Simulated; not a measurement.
## Ti$_{2}$O$_{3}$: phonon calculation

The run: phonon calculation of Ti$_{2}$O$_{3}$ (5 atoms in the cell). Method and program: DFT PBE, scalar-relativistic, plane waves, PAW.

The structure was made by a generator, so it may or may not be a known phase. The run did not end well. Figures and captions count atoms from 1; the log counts them from 0 in places.

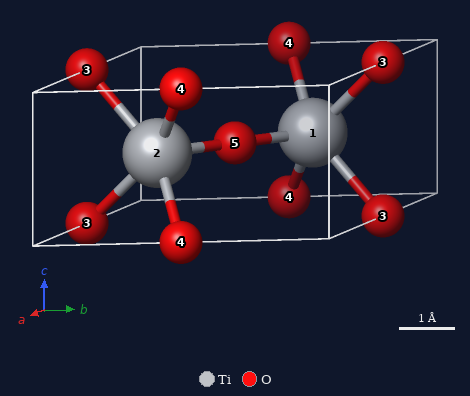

*The structure as given in the input (ball-and-stick view of the cell of the calculation, seen slightly off an axis; atoms are numbered from 1 in the order of the input).*

Near neighbours in the crystal (not all of them lie inside the picture): Ti has 5 O at 1.81 to 2.04 Å and 4 Ti at 2.83 to 2.94 Å; O has 4 Ti at 2.04 Å; O has 2 Ti at 1.81 Å.

### What the run reported

| quantity | value |
| --- | --- |
| outcome | stopped at the time limit |
| space group (tolerance 0.01 Å) | Cmmm (65) |
| hardware | 1 thread of AMD EPYC (Zen 5), 192 GiB of memory available, shared host |
| wall time | 16 min |
| peak memory | 2.2 GiB |

### Diagnosis

The run was cut off by its time limit, so the output is incomplete. Results for this metal are sensitive to the k-point mesh.

### Input file
```yaml
crystal:
  lattice:
    - [2.7335770772, -4.7144063362, 0.0]
    - [2.7335770772, 4.7144063362, 0.0]
    - [0.0, 0.0, 2.8326891221]
  atoms:
    - { symbol: Ti, position: [0.307905573, 0.692094427, 0.5] }
    - { symbol: Ti, position: [0.692094427, 0.307905573, 0.5] }
    - { symbol: O, position: [0.5, 0.0, 0.0] }
    - { symbol: O, position: [0.0, 0.5, 0.0] }
    - { symbol: O, position: [0.5, 0.5, 0.5] }
basis:
  ecutwfc: 420
kpoints:
  mp_grid: { grid: [8, 8, 16] }
hamiltonian:
  xc: pbe
scf:
  occupations: { method: fermi_dirac, width: 0.15 }
output:
  eigenvalues: true
phonons:
  method: dfpt
  eigenvectors: true
  qmesh: [2, 2, 4]
  temperatures: { t_max: 1000, t_step: 100 }
  qpath:
    path:
      - [[0.0, 0.0, 0.0], [-0.5, 0.5, 0.0], [-0.33405211, 0.66594789, 0.0]]
      - [[0.33405211, 0.33405211, 0.0], [0.0, 0.0, 0.0], [0.0, 0.0, 0.5], [0.33405211, 0.33405211, 0.5]]
      - [[-0.33405211, 0.66594789, 0.5], [-0.5, 0.5, 0.5], [-0.5, 0.5, 0.0]]
      - [[0.0, 0.0, 0.0], [0.0, 0.5, 0.0], [0.0, 0.5, 0.5], [0.0, 0.0, 0.5], [-0.5, 0.5, 0.5]]
    npoints: 8
```

Launched with:
```bash
dft run input.yaml --threads 1 --pin off --max-ram 2560MiB --backend cpu --events-out ev --progress --plain --runs-dir out
```

### What the program printed
```
Warning: phonons: the dynamical matrix that this run interpolates holds no multipole term above the dipole-dipole one, and a site of this crystal is no centre of inversion, so its interpolated transverse optical and acoustic branches and sound speeds can stay off near Gamma, and the density of states and the thermodynamics with them. What a run solves at a wave vector of phonons.qpoints, Gamma apart, where the deck admits one, is free of this, and under fd what a larger phonons.supercell samples
band count auto-derived: 27 (N_el = 42.0; filled up to band 21; 26 by the electrons, moments and atoms)
Engine: dft, x86_64-unknown-linux-gnu
Pseudopotentials: kind: paw
Pseudopotential: Ti, paw, valence charge 12, recommended cutoff 420 eV (normal), Ti.paw
Pseudopotential: O, paw, valence charge 6, recommended cutoff 420 eV (normal), O.paw
Functional definition: PBE
  parameter kappa = 0.804
  parameter beta = 0.06672455060314922
  exchange = pbe_x(kappa = kappa, mu = beta*pi^2/3)
  correlation = pbe_c(beta = beta)
Crystal: 5 atoms, lattice volume = 73.011 Å³
Basis set: ecut = 420 eV, 1419 PW (Γ), exchange–correlation on 80×80×40 points (8 copies of the dense FFT grid, shifted against one another)
Bands: 27, of which v1, the nominal top of the filled ones, is band 21 counted from 1 (20 counted from 0)
Symmetry: 8 space group operations
k-points: 189 of 1024
Non-local potential: Ti, projectors of the file, l = 0: 3, l = 1: 2, l = 2: 3, l = 3: 1
Non-local potential: O, projectors of the file, l = 0: 2, l = 1: 2, l = 2: 1
PAW form: soft (Blöchl's): semilocal exchange-correlation on the pseudo side does not see the compensation charge
PAW one-centre angular grid: Ti, 590 points (default); XC on 64 Gauss nodes
PAW one-centre angular grid: O, 110 points (default); XC on 64 Gauss nodes
Initial density: superposition of atomic densities (neutral atoms: chi_scale 0, normalization atom), corrected by the library's trained network
Initial wavefunctions: pseudopotential atomic-orbital guess
Functional: x = pbe(κ = 0.804, μ = 0.2195149727645171), c = pbe(β = 0.06672455060314922)
SCF iter   1: F=—  HF=-6708.036403 eV  |F-HF|=—  |Δ(HF+E_count)|=         —  Δρ=8.95e-3  dr2=4.04e-2  ethr=1.77e-3  ⟨swp⟩=5.7  Hψ=48397  notcnv=0
automatic band count: the SCF goes on with 33 bands, as 27 were too few: they end inside the smearing window of the response
preconditioner: auto → LDOS  [metal: Δε(μ)=0.001 eV  Ē_g=11.848 eV  σ=0.150 eV  W_gap=0.00  n_scr=14 (ndim 8)  ℏωp=22.2 eV  f_vac=0.226  D(μ)=2.76/eV (n_scr^D=26)  β→1.0]
SCF iter   2: F=—  HF=-6708.033126 eV  |F-HF|=—  |Δ(HF+E_count)|=   3.28e-3  Δρ=5.30e-3  dr2=1.05e-2  ethr=9.62e-5  ⟨swp⟩=2.0  Hψ=13545  notcnv=0
SCF iter   3: F=—  HF=-6708.029572 eV  |F-HF|=—  |Δ(HF+E_count)|=   3.55e-3  Δρ=1.04e-3  dr2=8.09e-4  ethr=2.50e-5  ⟨swp⟩=2.5  Hψ=9988  notcnv=0
SCF iter   4: F=—  HF=-6708.029768 eV  |F-HF|=—  |Δ(HF+E_count)|=   1.96e-4  Δρ=9.77e-4  dr2=6.55e-4  ethr=1.93e-6  ⟨swp⟩=2.0  Hψ=8364  notcnv=0
SCF iter   5: F=—  HF=-6708.029651 eV  |F-HF|=—  |Δ(HF+E_count)|=   1.17e-4  Δρ=9.71e-5  dr2=4.77e-6  ethr=1.56e-6  ⟨swp⟩=2.0  Hψ=8080  notcnv=0
SCF iter   6: F=—  HF=-6708.029663 eV  |F-HF|=—  |Δ(HF+E_count)|=   1.21e-5  Δρ=2.89e-5  dr2=5.14e-7  ethr=1.14e-8  ⟨swp⟩=2.7  Hψ=10907  notcnv=0
SCF iter   7: F=—  HF=-6708.029665 eV  |F-HF|=—  |Δ(HF+E_count)|=   1.65e-6  Δρ=6.90e-6  dr2=2.24e-8  ethr=1.22e-9  ⟨swp⟩=2.1  Hψ=9362  notcnv=0
SCF iter   8: F=—  HF=-6708.029665 eV  |F-HF|=—  |Δ(HF+E_count)|=   3.43e-8  Δρ=1.77e-6  dr2=1.45e-9  ethr=5.33e-11  ⟨swp⟩=2.1  Hψ=9021  notcnv=0
SCF iter   9: F=—  HF=-6708.029665 eV  |F-HF|=—  |Δ(HF+E_count)|=   2.87e-9  Δρ=5.56e-7  dr2=1.21e-10  ethr=3.45e-12  ⟨swp⟩=2.2  Hψ=10348  notcnv=0
SCF iter  10: F=—  HF=-6708.029665 eV  |F-HF|=—  |Δ(HF+E_count)|=  2.46e-10  Δρ=1.96e-7  dr2=1.84e-11  ethr=1.00e-12  ⟨swp⟩=2.0  Hψ=7957  notcnv=0
SCF iter  11: F=-6708.029665 eV  HF=-6708.029665 eV  |F-HF|=9.09e-13  |Δ(HF+E_count)|=  1.18e-11  Δρ=4.84e-8  dr2=1.22e-12  ethr=1.00e-12  ⟨swp⟩=5.4  Hψ=22107  notcnv=0
SCF 1 converged in 11 iterations: F = -6708.029665 eV  dr2 = 1.22e-12
  greatest PAW one-centre occupation: 0.999 electrons in one spin orbital (limit 2), on the Ti atom at site 1 (counted from 0), in its partial waves of l = 0
Initial density: read from a saved state, or passed on in memory by an earlier SCF of this step, an earlier step, the calling program or the single point that the run made first
iter 1 solved again at ethr=1.52e-8 eV; its pass at ethr=3.10e-3 eV (dr2=6.40e-6 eV) is discarded
SCF iter   1: F=—  HF=-6708.029666 eV  |F-HF|=—  |Δ(HF+E_count)|=         —  Δρ=2.98e-7  dr2=3.64e-11  ethr=1.52e-8  ⟨swp⟩=4.3  Hψ=38225  notcnv=0
eigensolver tolerance schedule: the retry pair's looser diagonalisation over-reported the residual by 175904.63 of it (diagonalisation noise at 6.39 of the residual, at the tolerance the schedule requests for it); recorded, not acted on — ethr = c·dr2/N_el stays at c = 1.0e-1
preconditioner: auto → LDOS  [metal: Δε(μ)=0.005 eV  Ē_g=10.197 eV  σ=0.150 eV  W_gap=0.01  n_scr=14 (ndim 8)  ℏωp=22.2 eV  f_vac=0.231  D(μ)=2.89/eV (n_scr^D=32)  β→1.0]
SCF iter   2: F=—  HF=-6708.029665 eV  |F-HF|=—  |Δ(HF+E_count)|=   6.40e-7  Δρ=4.72e-7  dr2=1.02e-10  ethr=1.00e-12  ⟨swp⟩=3.9  Hψ=13581  notcnv=0
SCF iter   3: F=—  HF=-6708.029665 eV  |F-HF|=—  |Δ(HF+E_count)|=  3.00e-11  Δρ=1.69e-7  dr2=1.10e-11  ethr=1.00e-12  ⟨swp⟩=1.1  Hψ=5280  notcnv=0
SCF iter   4: F=-6708.029665 eV  HF=-6708.029665 eV  |F-HF|=9.09e-13  |Δ(HF+E_count)|=  9.09e-13  Δρ=1.24e-7  dr2=6.37e-12  ethr=1.00e-12  ⟨swp⟩=2.7  Hψ=10727  notcnv=0
SCF 2 converged in 4 iterations: F = -6708.029665 eV  dr2 = 6.37e-12
phonons: the bands overlap, so this run is a metal and interpolates without the dipole-dipole term. If the crystal is really an insulator or semiconductor, its LO-TO splitting is missing
NSCF: frozen V_eff on 189 k-points
NSCF: frozen V_eff on 306 k-points
DFPT response loops at q = (0, 0, 0) (fractional): preconditioner auto → none (partly filled bands, converged f_vac=0.231); β = 0.50; Broyden in place of MSR1
NSCF: frozen V_eff on 1088 k-points
DFPT response loops at q = (0, 0, 0.25) (fractional): mixed as the last ones told, above
phonons.qmesh, q = [0.0000, 0.0000, 0.2500]: its response loops start from zero, take more passes and end by a threshold: the memory limit or budget leaves too little room for the subspace of the ground state's own states beside the solves, or none could be made (phonons.method)
```
